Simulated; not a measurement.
**BaH2 (model cell, started as rutile): phonon inputs changed**

Wanted: the effect of changed and faulty phonon settings on BaH2 (model cell, started as rutile).

Method: DFT PBEsol, scalar-relativistic, plane waves, PAW.

The structure was built from a prototype and need not be the compound's stable phase.

## 1. The starting structure

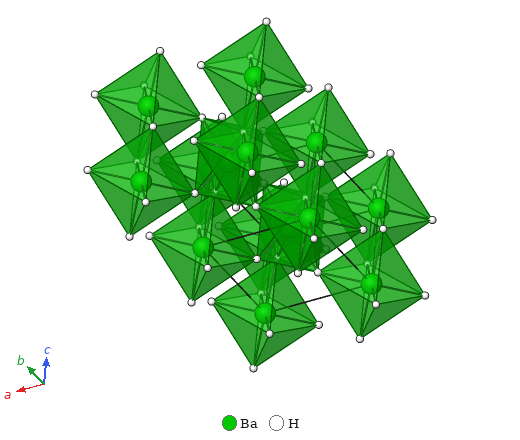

Start, viewed from a free direction; barium green, hydrogen white. 1×2×1 cells are drawn. Some periodic images of atoms are drawn too.

## 2. The dispersion

The cell comes from relaxations at this level that are not shown. The mesh has a single point along some directions, so zone-edge points there are not solved. Linear response on a 1×1×2 q mesh gives force constants as far as a supercell of that size would.

input.yaml

```yaml
crystal:
  lattice:
    - [5.7680838201, 0.0, 0.0]
    - [0.0, 5.7680838201, 0.0]
    - [0.0, 0.0, 4.3488321063]
  atoms:
    - { symbol: Ba, position: [0.0, 0.0, 0.0] }
    - { symbol: Ba, position: [0.5, 0.5, 0.5] }
    - { symbol: H, position: [0.318651767, 0.318651767, 0.0] }
    - { symbol: H, position: [0.681348233, 0.681348233, 0.0] }
    - { symbol: H, position: [0.818651767, 0.181348233, 0.5] }
    - { symbol: H, position: [0.181348233, 0.818651767, 0.5] }
kpoints:
  mp_grid: { grid: [4, 4, 6] }
hamiltonian:
  xc: pbesol
scf:
  occupations: { method: fixed }
output:
  eigenvalues: true
phonons:
  method: dfpt
  dielectric: true
  rigid_motions: translations
  raman: true
  qmesh: [1, 1, 2]
  temperatures: { t_max: 1000, t_step: 50 }
  qpath:
    path:
      - [[0.0, 0.0, 0.0], [0.0, 0.5, 0.0], [0.5, 0.5, 0.0], [0.0, 0.0, 0.0], [0.0, 0.0, 0.5], [0.0, 0.5, 0.5], [0.5, 0.5, 0.5], [0.0, 0.0, 0.5]]
      - [[0.0, 0.5, 0.0], [0.0, 0.5, 0.5]]
      - [[0.5, 0.5, 0.0], [0.5, 0.5, 0.5]]
    npoints: 10
```

Launch:

```console
dft run input.yaml --threads 8 --pin off --max-ram 14336MiB --backend cpu --events-out ev --progress --plain --runs-dir out
```

Numbers of over 12 decimals in the logs are rounded to 6 here.

Log:

```text
Warning: phonons: the dynamical matrix that this run interpolates holds no multipole term above the dipole-dipole one, and a site of this crystal is no centre of inversion, so its interpolated transverse optical and acoustic branches and sound speeds can stay off near Gamma, and the density of states and the thermodynamics with them. What a run solves at a wave vector of phonons.qpoints, Gamma apart, where the deck admits one, is free of this, and under fd what a larger phonons.supercell samples
Engine: dft, aarch64-unknown-linux-gnu
Pseudopotentials: kind: paw
Pseudopotential: Ba, paw, valence charge 10, recommended cutoff 420 eV (normal), Ba.paw
Pseudopotential: H, paw, valence charge 1, recommended cutoff 420 eV (normal), H.paw
Functional definition: PBEsol
  exchange = pbesol_x
  correlation = pbesol_c
Crystal: 6 atoms, lattice volume = 144.689 Å³
Basis set: ecut = 420 eV, 2835 PW (Γ), exchange–correlation on 80×80×60 points (8 copies of the dense FFT grid, shifted against one another)
Bands: 18, of which v1, the nominal top of the filled ones, is band 12 counted from 1 (11 counted from 0)
Symmetry: 16 space group operations
k-points: 52 of 96 (irreducible under 1 space group operation, time reversal used)
Non-local potential: Ba, projectors of the file, l = 0: 3, l = 1: 2, l = 2: 2, l = 3: 2
Non-local potential: H, projectors of the file, l = 0: 2, l = 1: 1
PAW form: soft (Blöchl's): semilocal exchange-correlation on the pseudo side does not see the compensation charge
PAW frozen core: Ba, regenerated for the run's functional, and the local potential with it (the file was generated under x = pbe(κ = 0.804, μ = 0.219515), c = pbe(β = 0.066725))
PAW one-centre angular grid: Ba, 194 points (default); XC on 64 Gauss nodes
PAW one-centre angular grid: H, 110 points (default); XC on 64 Gauss nodes
Initial density: superposition of atomic densities (neutral atoms: chi_scale 0, normalization atom), corrected by the library's trained network
Initial wavefunctions: pseudopotential atomic-orbital guess
Functional: x = pbesol(κ = 0.804, μ = 0.123457), c = pbesol(β = 0.046)
SCF iter   1: F=—  HF=-11789.781606 eV  |F-HF|=—  |Δ(HF+E_count)|=         —  Δρ=3.68e-3  dr2=1.77e-2  ethr=1.77e-3  ⟨swp⟩=5.0  Hψ=4532  notcnv=0  defer=192
preconditioner: auto → Resta (q_TF=auto, 2.022 Å⁻¹)  ε∞=2.5  [insulator: Δε(μ)=1.592 eV  Ē_g=11.442 eV  n_scr=18 (ndim 8)  ℏωp=13.8 eV  f_vac=0.000  ε∞_Penn≈2.5]
SCF iter   2: F=—  HF=-11789.777428 eV  |F-HF|=—  |Δ(HF+E_count)|=   4.18e-3  Δρ=1.47e-3  dr2=3.17e-3  ethr=7.35e-5  ⟨swp⟩=2.8  Hψ=1874  notcnv=0  defer=208
SCF iter   3: F=—  HF=-11789.777201 eV  |F-HF|=—  |Δ(HF+E_count)|=   2.27e-4  Δρ=2.06e-4  dr2=1.16e-4  ethr=1.32e-5  ⟨swp⟩=2.2  Hψ=1173  notcnv=0  defer=208
SCF iter   4: F=—  HF=-11789.777283 eV  |F-HF|=—  |Δ(HF+E_count)|=   8.25e-5  Δρ=5.16e-5  dr2=4.20e-6  ethr=4.82e-7  ⟨swp⟩=2.4  Hψ=1392  notcnv=0  defer=206
SCF iter   5: F=—  HF=-11789.777287 eV  |F-HF|=—  |Δ(HF+E_count)|=   3.63e-6  Δρ=1.42e-5  dr2=3.57e-7  ethr=1.75e-8  ⟨swp⟩=3.0  Hψ=1494  notcnv=0  defer=125
SCF iter   6: F=—  HF=-11789.777288 eV  |F-HF|=—  |Δ(HF+E_count)|=   9.53e-7  Δρ=2.40e-6  dr2=1.22e-8  ethr=1.49e-9  ⟨swp⟩=2.9  Hψ=1348  notcnv=0  defer=116
SCF iter   7: F=—  HF=-11789.777288 eV  |F-HF|=—  |Δ(HF+E_count)|=   3.03e-8  Δρ=5.55e-7  dr2=3.81e-10  ethr=5.08e-11  ⟨swp⟩=2.7  Hψ=1309  notcnv=0  defer=116
SCF iter   8: F=-11789.777288 eV  HF=-11789.777288 eV  |F-HF|=5.46e-12  |Δ(HF+E_count)|=  7.11e-10  Δρ=7.99e-8  dr2=7.04e-12  ethr=1.00e-12  ⟨swp⟩=13.1  Hψ=7464  notcnv=0
SCF 1 converged in 8 iterations: F = -11789.777288 eV  dr2 = 7.04e-12
  greatest PAW one-centre occupation: 0.956 electrons in one spin orbital (limit 2), on the Ba atom at site 1 (counted from 0), in its partial waves of l = 0
DFPT response loops at Γ: preconditioner auto → Resta (q_TF=auto, 2.022 Å⁻¹)  ε∞=6.0 (no band partly filled); β = 1.00, the filter's whole step (`scf.mixing.beta` (0.50) is not read by the response loops at its default; to damp them type it under 1.00, their step now; it binds the ground state too); Broyden in place of MSR1
── the response to a field inside a basis, on 6×6×8 k-points: an SCF that follows is theirs, and a resumed run solves both again ──
Bands: 13, of which v1, the nominal top of the filled ones, is band 12 counted from 1 (11 counted from 0)
k-points: 24 of 288
Initial density: handed on by an earlier stage of this run
Initial wavefunctions: pseudopotential atomic-orbital guess (no wavefunctions were taken with the density)
Eigensolver: Dense (24 Hₖ)
SCF iter   1: F=—  HF=-11789.775867 eV  |F-HF|=—  |Δ(HF+E_count)|=         —  Δρ=1.47e-4  dr2=7.45e-6  ethr=1.00e-1
preconditioner: auto → Resta (q_TF=auto, 2.022 Å⁻¹)  ε∞=2.9  [insulator: Δε(μ)=1.894 eV  Ē_g=10.034 eV  n_scr=18 (ndim 8)  ℏωp=13.8 eV  f_vac=0.000  ε∞_Penn≈2.9]
SCF iter   2: F=—  HF=-11789.775872 eV  |F-HF|=—  |Δ(HF+E_count)|=   4.81e-6  Δρ=7.43e-5  dr2=1.86e-6  ethr=3.10e-8
SCF iter   3: F=—  HF=-11789.775875 eV  |F-HF|=—  |Δ(HF+E_count)|=   2.25e-6  Δρ=6.51e-6  dr2=4.37e-8  ethr=7.77e-9
SCF iter   4: F=—  HF=-11789.775875 eV  |F-HF|=—  |Δ(HF+E_count)|=   3.79e-8  Δρ=7.32e-7  dr2=1.15e-9  ethr=1.82e-10
SCF iter   5: F=-11789.775875 eV  HF=-11789.775875 eV  |F-HF|=9.09e-11  |Δ(HF+E_count)|=   2.18e-9  Δρ=1.39e-7  dr2=5.62e-11  ethr=4.77e-12
SCF 1 converged in 5 iterations: F = -11789.775875 eV  dr2 = 5.62e-11
DFPT response loops at Γ: preconditioner auto → Resta (q_TF=auto, 2.022 Å⁻¹)  ε∞=5.6 (no band partly filled); β = 1.00, the filter's whole step (`scf.mixing.beta` (0.50) is not read by the response loops at its default; to damp them type it under 1.00, their step now; it binds the ground state too); Broyden in place of MSR1
DFPT response loops at Γ: mixed as the last ones told, above
WARN: field response: ε∞ stands inside a basis, on 6×6×8 points; the force constants stand on the 4×4×6 k-mesh, whose period is 13.55 times the interband length at k = (0.0000, 0.0000, 0.0000), direct gap 1.655 eV, under 14: take them and everything formed from them as unconverged, and compare with a denser kpoints.mp_grid
NSCF: frozen V_eff on 24 k-points
NSCF: frozen V_eff on 80 k-points
DFPT response loops at q = (0, 0, -0.5) (fractional): preconditioner auto → Resta (q_TF=auto, 2.022 Å⁻¹)  ε∞=6.0 (no band partly filled); β = 1.00, the filter's whole step (`scf.mixing.beta` (0.50) is not read by the response loops at its default; to damp them type it under 1.00, their step now; it binds the ground state too); Broyden in place of MSR1
SCF converged after 8 iterations
Free energy (F): -11789.777288 eV
[...]
Γ frequencies (cm⁻¹): -187.34 -187.34 -140.86 0.00 0.00 0.00 60.85 115.21 115.21 518.37 617.61 673.55 762.53 762.53 781.97 781.97 924.62 1028.88
  ε∞ (high-frequency dielectric tensor):
        3.416648     0.000000     0.000000
        0.000000     3.416648     0.000000
        0.000000     0.000000     3.702893
  softest optical mode at Γ: -187.34 cm⁻¹; the repairs (sum rule, projections) moved no ω² at Γ by more than (1.60 cm⁻¹)²
  Born effective charges Z* (e; rows j = field, columns β = displacement):
    site 0:
         2.12463    0.02960    0.00000
         0.02960    2.12463    0.00000
         0.00000    0.00000    2.40475
    site 1:
         2.12463   -0.02960    0.00000
        -0.02960    2.12463    0.00000
         0.00000    0.00000    2.40475
    site 2:
        -1.06231   -0.18336    0.00000
        -0.18336   -1.06231    0.00000
         0.00000    0.00000   -1.20238
    site 3:
        -1.06231   -0.18336    0.00000
        -0.18336   -1.06231    0.00000
         0.00000    0.00000   -1.20238
    site 4:
        -1.06231    0.18336    0.00000
         0.18336   -1.06231    0.00000
         0.00000    0.00000   -1.20238
    site 5:
        -1.06231    0.18336    0.00000
         0.18336   -1.06231    0.00000
         0.00000    0.00000   -1.20238
  Z* charge neutrality: 2.279e-4 e pre-enforcement
  solved inside a basis spanned on kpoints, on 6×6×8 k-points: ε∞ is read to err by 1.1e-2, Z* by 1.1e-2 e (field_mesh: kpoints solves on kpoints); Z* is corrected for what the basis lacks
  Raman tensors (in the event stream and the table raman_tensors.tsv): an entry may err by 5.5e-2 Å², one of the second-order susceptibility by 1.4e-19 pm/V (basis, points and sum rule); their sum over the sites missed zero by 6.661e-16 Å² ahead of its enforcement
  optical modes at Γ without the LO–TO term, one row a degenerate level:
      ω (cm⁻¹)  modes    IR ((D/Å)²/amu)  static Raman (Å⁴/amu)  depolarisation
       -187.34      2            75.3249                 0.0000               —
       -140.86      1             0.0000                 6.4786           0.750
         60.85      1             0.0000                 0.0000               —
        115.21      2             9.2918                 0.0000               —
        518.37      1             0.0000                 0.0000               —
        617.61      1           134.2986                 0.0000               —
        673.55      1             0.0000                 0.0000               —
        762.53      2           131.2055                 0.0000               —
        781.97      2             0.0000               237.2996           0.750
        924.62      1             0.0000               167.7458           0.692
       1028.88      1             0.0000                95.2912           0.750
  optical modes at Γ + LO–TO along q̂ = [1.0000, 0.0000, 0.0000]:
      ω (cm⁻¹)  modes    IR ((D/Å)²/amu)  static Raman (Å⁴/amu)  depolarisation
       -187.34      1            37.6624                 0.0000               —
       -140.86      1             0.0000                 6.4786           0.750
         60.85      1             0.0000                 0.0000               —
         73.08      1             0.5534                 0.0000               —
        115.21      1             4.6459                 0.0000               —
        298.26      1            15.2236                 0.0000               —
        518.37      1             0.0000                 0.0000               —
        617.61      1           134.2986                 0.0000               —
        673.55      1             0.0000                 0.0000               —
        762.53      1            65.6028                 0.0000               —
        781.97      2             0.0000               237.2996           0.750
        924.62      1             0.0000               167.7458           0.692
        964.84      1            92.1341                 0.0000               —
       1028.88      1             0.0000                95.2912           0.750
  optical modes at Γ + LO–TO along q̂ = [0.0000, 1.0000, 0.0000]:
      ω (cm⁻¹)  modes    IR ((D/Å)²/amu)  static Raman (Å⁴/amu)  depolarisation
       -187.34      1            37.6624                 0.0000               —
       -140.86      1             0.0000                 6.4786           0.750
         60.85      1             0.0000                 0.0000               —
         73.08      1             0.5534                 0.0000               —
        115.21      1             4.6459                 0.0000               —
        298.26      1            15.2236                 0.0000               —
        518.37      1             0.0000                 0.0000               —
        617.61      1           134.2986                 0.0000               —
        673.55      1             0.0000                 0.0000               —
        762.53      1            65.6028                 0.0000               —
        781.97      2             0.0000               237.2996           0.750
        924.62      1             0.0000               167.7458           0.692
        964.84      1            92.1341                 0.0000               —
       1028.88      1             0.0000                95.2912           0.750
  optical modes at Γ + LO–TO along q̂ = [0.0000, 0.0000, 1.0000]:
      ω (cm⁻¹)  modes    IR ((D/Å)²/amu)  static Raman (Å⁴/amu)  depolarisation
       -187.34      2            75.3249                 0.0000               —
       -140.86      1             0.0000                 6.4786           0.750
         60.85      1             0.0000                 0.0000               —
        115.21      2             9.2918                 0.0000               —
        518.37      1             0.0000                 0.0000               —
        673.55      1             0.0000                 0.0000               —
        762.53      2           131.2055                 0.0000               —
        781.97      2             0.0000               237.2996           0.750
        924.62      1             0.0000               167.7458           0.692
        957.12      1           134.2986                 0.0000               —
       1028.88      1             0.0000                95.2912           0.750
--- Phonons (arbitrary-q DFPT): 2 irreducible q on the 1×1×2 mesh ---
  q = [0.0000, 0.0000, 0.0000] (star 1, of the zone-centre solve; hermiticity 1.63e-7, symmetrization 6.22e-8): -187.34 -187.34 -140.86 -0.00 -0.00 0.00 60.85 115.21 115.21 518.37 617.61 673.55 762.53 762.53 781.97 781.97 924.62 1028.88
  q = [0.0000, 0.0000, -0.5000] (star 1, 4 solved perturbations in 136 linear systems a pass and spin channel, the states on 40 of 96 k-point pairs; hermiticity 4.53e-8, symmetrization 3.13e-14): -101.51 -101.51 61.73 61.73 112.88 112.88 174.93 174.93 275.92 275.92 689.99 689.99 807.14 807.14 856.56 856.56 957.58 957.58
  sum rule: each row above includes the acoustic sum rule's correction from the zone centre's row sums; it moved no ω² by more than (0.91 cm⁻¹)²
  mesh force constants: q→R imaginary residual 0.00e0; ASR residual 6.312e-5 → 0.000e0 eV/Å²; symmetrization residual 1.554e-15 eV/Å²
  interpolated dispersion: 94 rows × 18 modes
  density of states and harmonic sums: on the 11×11×14 q-mesh, interpolated from the force constants of a 1×1×2 supercell (with the dipole–dipole term)
  largest difference from the sums on the solved wave vectors: F 5.11e-1 eV, S 7.14e-4 and C_V 1.97e-4 eV/K
  zero-point energy: 0.481672 eV/cell   skipped modes (ω ≤ 0): 295, of them read as no rigid motion or as one in doubt: 292 (1.683e0 modes/cell left out, lowest -199.77 cm⁻¹)   left out of the sums: 9.36e-2 of the cell's modes: C_V's classical limit lies that fraction below 3 k_B per atom; for a crystal, a wire or a layer, F and S can be off by more, and a phonons.interpolated_qmesh denser along its periods is the remedy for the sampling
[key lines of the parts left out:]
Fermi energy:    3.038740 eV
```

It took 64 s on 8 threads of Arm Neoverse V2, shared host; peak memory 2 GiB.

In the SCF lines HF is the Harris–Foulkes energy and dr2 the Hartree energy of the density residual, in eV; the loop may stop once dr2 is under the threshold and the program's other checks hold. Hψ counts applications of the Hamiltonian.

Numbers from this step:

* gap on the k-mesh: 1.655 eV
* volume per atom: 24.11 Å³
* sum-rule residual before enforcement: 6.31e-5 eV/Å²
* miss of the charge sum rule: 2.28e-4 e
* estimated error of the dielectric tensor: 0.01087
* estimated error of the Born charges: 0.01079 e
* point group: 4/mmm
* highest optical mode at the zone centre (no LO-TO term): 1029 cm⁻¹
* lowest optical zone-centre mode: -187.3 cm⁻¹
* mean high-frequency dielectric constant: 3.512
* largest Born charge (third of the trace): 2.218 e
* top of the zone-centre spectrum with the field: 1029 cm⁻¹
* lowest mode on the q mesh (acoustic modes at Γ apart): -187.3 cm⁻¹
* highest frequency at a solved wavevector (no LO-TO term at Γ): 1029 cm⁻¹

Frequencies (cm⁻¹) solved at each irreducible wavevector; negative means imaginary. Frequencies by wavevector, by row:

```csv
q in reciprocal lattice units,star,mode 1,mode 2,mode 3,mode 4,mode 16,mode 17,mode 18
0 0 0,1,-187.3,-187.3,-140.9,0,782,924.6,1029
0 0 -0.5,1,-101.5,-101.5,61.7,61.7,856.6,957.6,957.6
```

Symmetry leaves 2 wavevectors to solve. The lowest mode among them, the acoustic zeros apart, lies at Γ and is imaginary, 187.3i cm⁻¹, so the energy falls along it.

The log warns of the k mesh: “the force constants stand on the 4×4×6 k-mesh, whose period is 13.55 times the interband length at k = (0.0000, 0.0000, 0.0000), direct gap 1.655 eV, under 14: take them and everything formed from them as unconverged”.

(Continued in part 2 of 3.)

[Logs are printed without paths, hosts, clocks, repeated set-up lines and the standing remarks that a program may print on its own settings, such as how far it seeks lower states.]

[Hosts, paths, dates, database ids (printed as entryN), source tags and the programs' standing remarks are cut or masked in the printed files.]
